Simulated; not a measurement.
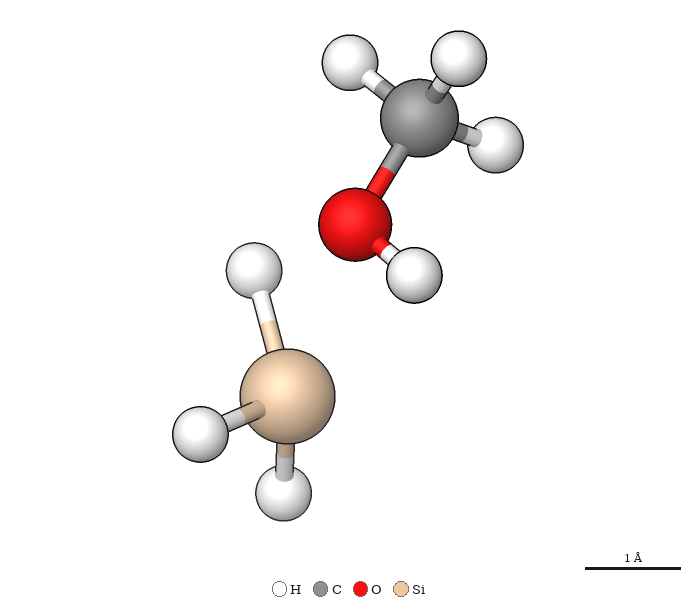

Simulated data, not a measurement (program: the program).

A ball-and-stick model of a molecule. Every bond is drawn as one stick, whatever its order.

State: neutral, doublet.

> What is the molecular formula?

CH7OSi, 10 atoms: 1 carbon, 7 hydrogen, 1 oxygen and 1 silicon. Judged by distances it falls into 2 fragments: CH4O, SiH3.

> Give the symmetry (Schoenflies symbol).

C1.

> How many sets of symmetry-equivalent atoms are there?

10: 1 H, 1 C, 1 O, 1 Si, 1 H, 1 H, 1 H, 1 H, 1 H, 1 H.

> Count the bonded pairs by element.

3 C–H, 3 Si–H, 1 C–O, 1 O–H. Sticks follow a distance rule.

Time and hardware: the PBE0-D4/def2-TZVP run behind this (10 atoms in its input) needed 98 s of wall time on 4 threads of Arm Neoverse V2. The host was shared, so the time is rough. The program was a development build.
